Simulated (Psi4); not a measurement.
## Energy and gradient calculation of C$_{2}$H$_{3}$ClSi (part 1 of 2)

The run: energy and gradient calculation of C$_{2}$H$_{3}$ClSi, multiplicity 3. Method and program: B3LYP/def2-SVP, UKS (Psi4 1.11).

The geometry is that of the parent species in another charge or spin state. The geometry comes from this level: PBE0-D4/def2-TZVP.

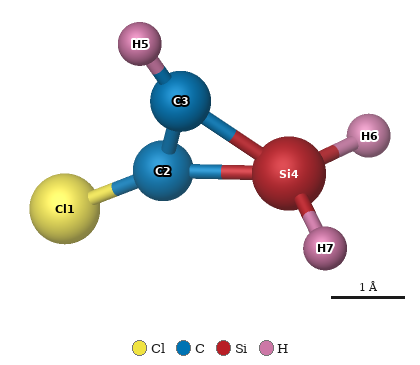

**Figure 1.** The structure as given in the input (ball-and-stick view, seen at a tilt; atoms are numbered from 1 in the order of the input). Bond lengths as drawn: C–C 1.33 Å, C–Cl 1.70 Å, C–H 1.08 Å, C–Si 1.80 to 1.82 Å and H–Si 1.48 Å.

**Results in brief**

| quantity | value |
| --- | --- |
| outcome | converged |
| total energy | −827.196037 hartree |
| basis functions | 79 |
| largest force | 9.904 eV/Å |
| ⟨S²⟩ | 2.011 |
| dipole moment | 1.00 D |
| hardware | 1 thread of Intel Xeon (Granite Rapids), 64 GiB of memory available, shared host |
| wall time | 20 s |
| peak memory | 1 GiB |

**The input (job.dat)**
```
memory 2200 mb

molecule geom {
  0 3
  Cl
  C 1 R2
  C 2 R3 1 A3
  Si 2 R4 3 A4 1 D4
  H 3 R5 2 A5 1 D5
  H 4 R6 2 A6 3 D6
  H 4 R7 6 A7 2 D7

  R2 = 1.700178
  R3 = 1.326522
  A3 = 135.75685
  R4 = 1.803695
  A4 = 69.15107
  D4 = -179.99348
  R5 = 1.081908
  A5 = 137.03582
  D5 = -0.01735
  R6 = 1.482168
  A6 = 121.61847
  D6 = -104.00628
  R7 = 1.482195
  A7 = 111.42705
  D7 = 154.5628
  symmetry c1
  no_reorient
  no_com
}

set reference uks
set puream true
set e_convergence 1e-09
set d_convergence 1e-08
set scf_type pk
set dft_radial_points 99
set dft_spherical_points 590
set maxiter 100

result, w = gradient('b3lyp/def2-SVP', return_wfn=True)
oeprop(w, 'WIBERG_LOWDIN_INDICES', 'DIPOLE', 'MAYER_INDICES')
print_variables()
```

Run as:
```bash
psi4 -i job.dat -o job.out -n 1
```

**Log**
```
Psi4 1.11 release

gradient() will perform analytic gradient computation.

   => Loading Basis Set <=

    Name: DEF2-SVP
    Role: ORBITAL
    Keyword: BASIS

         ---------------------------------------------------------
                                   SCF
                              UKS Reference
                        1 Threads,   2098 MiB Core
         ---------------------------------------------------------

  ==> Geometry <==

    Molecular point group: c1
    Full point group: C1

    Geometry (in Angstrom), charge = 0, multiplicity = 3:

       Center              X                  Y                   Z               Mass
    ------------   -----------------  -----------------  -----------------  -----------------
         CL          -0.000063515781    -0.120859823052    -1.735615063187    34.968852682000
         C           -0.000063515781    -0.120859823052    -0.035437063187    12.000000000000
         C           -0.000063515781    -1.046380612756     0.914863880888    12.000000000000
         SI           0.000128297038     0.638786501922     1.600488692215    27.976926534650
         H           -0.000286800582    -2.127003691495     0.967576614687     1.007825032230
         H           -1.224403889214     1.243209072634     2.176697214426     1.007825032230
         H            1.224845573764     1.242916023870     2.176680614083     1.007825032230

  Running in c1 symmetry.

  Rotational constants: A =      0.53782  B =      0.08216  C =      0.07314 [cm^-1]
  Rotational constants: A =  16123.40430  B =   2463.19331  C =   2192.80993 [MHz]
  Nuclear repulsion =  179.922319628829285

  Charge       = 0
  Multiplicity = 3
  Electrons    = 46
  Nalpha       = 24
  Nbeta        = 22

  ==> Algorithm <==

  SCF Algorithm Type is PK.
  DIIS enabled.
  MOM disabled.
  Fractional occupation disabled.
  Guess Type is SAD.
  Energy threshold   = 1.00e-09
  Density threshold  = 1.00e-08
  Integral threshold = 1.00e-12

  ==> Primary Basis <==

  Basis Set: DEF2-SVP
    Blend: DEF2-SVP
    Number of shells: 37
    Number of basis functions: 79
    Number of Cartesian functions: 83
    Spherical Harmonics?: true
    Max angular momentum: 2

  ==> DFT Potential <==

   => LibXC <=

    Version 7.1.2

   => Composite Functional: B3LYP <=

    B3LYP Hyb-GGA Exchange-Correlation Functional

    Deriv               =              1
    GGA                 =           TRUE
    Meta                =          FALSE

    Exchange Hybrid     =           TRUE
    MP2 Hybrid          =          FALSE

   => Exchange Functionals <=

    0.0800   Slater exchange
    0.7200         Becke 88

   => Exact (HF) Exchange <=

    0.2000               HF

   => Correlation Functionals <=

    0.1900   Vosko, Wilk & Nusair (VWN5_RPA)
    0.8100   Lee, Yang & Parr

   => LibXC Density Thresholds  <==

    XC_HYB_GGA_XC_B3LYP:  1.00E-15

   => Molecular Quadrature <=

    Radial Scheme          =       TREUTLER
    Pruning Scheme         =           NONE
    Nuclear Scheme         =       TREUTLER

    Blocking Scheme        =         OCTREE
    BS radius alpha        =              1
    Pruning alpha          =              1
    Radial Points          =             99
    Spherical Points       =            590
    Total Points           =         386698
    Total Blocks           =           2824
    Max Points             =            256
    Max Functions          =             77
    Weights Tolerance      =       1.00E-15

  ==> Integral Setup <==

  Using in-core PK algorithm.
   Calculation information:
      Number of atoms:                   7
      Number of AO shells:              37
      Number of primitives:             75
      Number of atomic orbitals:        83
      Number of basis functions:        79

      Integral cutoff                 1.00e-12
      Number of threads:                 1

  Performing in-core PK
  Using 9988760 doubles for integral storage.
  We computed 223668 shell quartets total.
  Whereas there are 247456 unique shell quartets.

  ==> DiskJK: Disk-Based J/K Matrices <==

    J tasked:                  Yes
    K tasked:                  Yes
    wK tasked:                  No
    Memory [MiB]:              865
    Schwarz Cutoff:          1E-12

  Cached 100.0% of DFT collocation blocks in 0.692 [GiB].

  Minimum eigenvalue in the overlap matrix is 2.3200103076E-03.
  Reciprocal condition number of the overlap matrix is 4.6023617851E-04.
    Using symmetric orthogonalization.

  ==> Pre-Iterations <==

  SCF Guess: Superposition of Atomic Densities via on-the-fly atomic UHF (no occupation information).

   -------------------------
    Irrep   Nso     Nmo
   -------------------------
     A         79      79
   -------------------------
    Total      79      79
   -------------------------

  ==> Iterations <==

                        Total Energy        Delta E     RMS |[F,P]|

   @UKS iter SAD:  -827.25228188385302   -8.27252e+02   0.00000e+00
   @UKS iter   1:  -826.52193793229469    7.30344e-01   1.29855e-02 ADIIS/DIIS
   @UKS iter   2:  -824.79219538197492    1.72974e+00   2.31235e-02 ADIIS/DIIS
   @UKS iter   3:  -827.14976284772729   -2.35757e+00   3.21441e-03 ADIIS/DIIS
   @UKS iter   4:  -827.18247696691822   -3.27141e-02   1.74627e-03 ADIIS/DIIS
   @UKS iter   5:  -827.19466871899954   -1.21918e-02   5.54110e-04 ADIIS/DIIS
   @UKS iter   6:  -827.19596495622932   -1.29624e-03   1.23430e-04 ADIIS/DIIS
   @UKS iter   7:  -827.19602551776745   -6.05615e-05   5.12046e-05 DIIS
   @UKS iter   8:  -827.19603413455422   -8.61679e-06   2.38946e-05 DIIS
   @UKS iter   9:  -827.19603667379511   -2.53924e-06   5.37102e-06 DIIS
   @UKS iter  10:  -827.19603684690071   -1.73106e-07   2.02263e-06 DIIS
   @UKS iter  11:  -827.19603687082554   -2.39248e-08   4.59017e-07 DIIS
   @UKS iter  12:  -827.19603687341441   -2.58888e-09   1.33761e-07 DIIS
   @UKS iter  13:  -827.19603687358665   -1.72236e-10   4.09622e-08 DIIS
   @UKS iter  14:  -827.19603687362292   -3.62661e-11   2.07223e-08 DIIS
   @UKS iter  15:  -827.19603687364008   -1.71667e-11   1.34596e-08 DIIS
   @UKS iter  16:  -827.19603687365714   -1.70530e-11   8.59790e-09 DIIS
  Energy and wave function converged.

  ==> Post-Iterations <==

   Electrons on quadrature grid:
      Nalpha   =   24.0000000145 ; deviation = 1.451e-08
      Nbeta    =   22.0000000312 ; deviation = 3.122e-08
      Ntotal   =   46.0000000457 ; deviation = 4.573e-08

   @Spin Contamination Metric:   1.128198682E-02
   @S^2 Expected:                2.000000000E+00
   @S^2 Observed:                2.011281987E+00
   @S   Expected:                1.000000000E+00
   @S   Observed:                1.000000000E+00

    Orbital Energies [Eh]
    ---------------------

    Alpha Occupied:

       1A   -101.527989     2A    -66.131465     3A    -10.217241
       4A    -10.192732     5A     -9.481052     6A     -7.248649
       7A     -7.243932     8A     -7.238910     9A     -5.301790
      10A     -3.664224    11A     -3.663010    12A     -3.662550
      13A     -0.888120    14A     -0.804932    15A     -0.549817
      16A     -0.528553    17A     -0.477224    18A     -0.423002
      19A     -0.390556    20A     -0.367365    21A     -0.314349
      22A     -0.309466    23A     -0.275805    24A     -0.107712

    Alpha Virtual:

      25A     -0.011969    26A      0.048987    27A      0.063417
      28A      0.072598    29A      0.111063    30A      0.130552
      31A      0.172127    32A      0.280730    33A      0.307130
      34A      0.349436    35A      0.373081    36A      0.411241
      37A      0.429824    38A      0.445148    39A      0.491945
      40A      0.501811    41A      0.545158    42A      0.557930
      43A      0.572670    44A      0.584874    45A      0.619106
      46A      0.644373    47A      0.686308    48A      0.747349
      49A      0.755400    50A      0.757171    51A      0.775871
      52A      0.804796    53A      0.837360    54A      0.866510
      55A      0.874402    56A      0.946706    57A      0.953969
      58A      1.046965    59A      1.089221    60A      1.301369
      61A      1.368913    62A      1.398222    63A      1.530971
      64A      1.539531    65A      1.593056    66A      1.629573
      67A      1.673457    68A      1.760943    69A      1.821767
      70A      1.975538    71A      1.982720    72A      2.019231
      73A      2.135198    74A      2.240065    75A      2.276158
      76A      2.399857    77A      2.435175    78A      2.729402
      79A      3.110540

    Beta Occupied:

       1A   -101.526377     2A    -66.132051     3A    -10.203927
       4A    -10.178612     5A     -9.479549     6A     -7.248105
       7A     -7.238536     8A     -7.237990     9A     -5.302480
      10A     -3.664907    11A     -3.664204    12A     -3.663170
      13A     -0.869149    14A     -0.773054    15A     -0.532198
      16A     -0.508874    17A     -0.467049    18A     -0.379726
      19A     -0.378897    20A     -0.342657    21A     -0.302997
      22A     -0.263973

    Beta Virtual:

      23A     -0.183489    24A     -0.001897    25A      0.046523
      26A      0.051587    27A      0.070182    28A      0.085126
      29A      0.126289    30A      0.138494    31A      0.176132
      32A      0.292267    33A      0.313771    34A      0.356154
      35A      0.380583    36A      0.422004    37A      0.446236
      38A      0.468347    39A      0.495813    40A      0.507060
      41A      0.548199    42A      0.603089    43A      0.603295
      44A      0.619847    45A      0.629389    46A      0.659235
      47A      0.700436    48A      0.762024    49A      0.769751
      50A      0.771464    51A      0.791580    52A      0.815878
      53A      0.846971    54A      0.880073    55A      0.886367
      56A      0.954756    57A      0.972662    58A      1.051787
      59A      1.096543    60A      1.333305    61A      1.376832
      62A      1.424028    63A      1.546001    64A      1.547020
      65A      1.597802    66A      1.665386    67A      1.691681
      68A      1.769609    69A      1.864899    70A      1.987653
      71A      2.044039    72A      2.070300    73A      2.172066
      74A      2.255434    75A      2.298594    76A      2.412419
      77A      2.498173    78A      2.743686    79A      3.127386

    Final Occupation by Irrep:
              A
    DOCC [    22 ]
    SOCC [     2 ]
    NA   [    24 ]
    NB   [    22 ]

  @UKS Final Energy:  -827.19603687365714

   => Energetics <=

    Nuclear Repulsion Energy =            179.9223196288292854
    One-Electron Energy =               -1497.7167487551137128
    Two-Electron Energy =                 539.9104092157340347
    DFT Exchange-Correlation Energy =     -49.3120169631067071
    Empirical Dispersion Energy =           0.0000000000000000
    VV10 Nonlocal Energy =                  0.0000000000000000
    Total Energy =                       -827.1960368736571354

  UHF NO Occupations:
  HONO-2 :   22  A 1.9969560
  HONO-1 :   23  A 1.0000000
  HONO-0 :   24  A 1.0000000
  LUNO+0 :   25  A 0.0030440
  LUNO+1 :   26  A 0.0009538
  LUNO+2 :   27  A 0.0008167
  LUNO+3 :   28  A 0.0003525

Computation Completed

Properties will be evaluated at   0.000000,   0.000000,   0.000000 [a0]

Properties computed using the SCF density matrix

 Multipole Moments:

 ------------------------------------------------------------------------------------
     Multipole            Electronic (a.u.)      Nuclear  (a.u.)        Total (a.u.)
 ------------------------------------------------------------------------------------

 L = 1.  Multiply by 2.5417464519 to convert [e a0] to [Debye]
 Dipole X            :         -0.0001792            0.0002061            0.0000269
 Dipole Y            :         -0.3177106            0.4612308            0.1435202
 Dipole Z            :         -6.2464703            6.6119646            0.3654943
 Magnitude           :                                                    0.3926629

 ------------------------------------------------------------------------------------

	total time  =         16 seconds =       0.27 minutes

         ------------------------------------------------------------
                                   SCF GRAD
         ------------------------------------------------------------

  ==> Geometry <==

    Molecular point group: c1
    Full point group: C1

    Geometry (in Angstrom), charge = 0, multiplicity = 3:
```
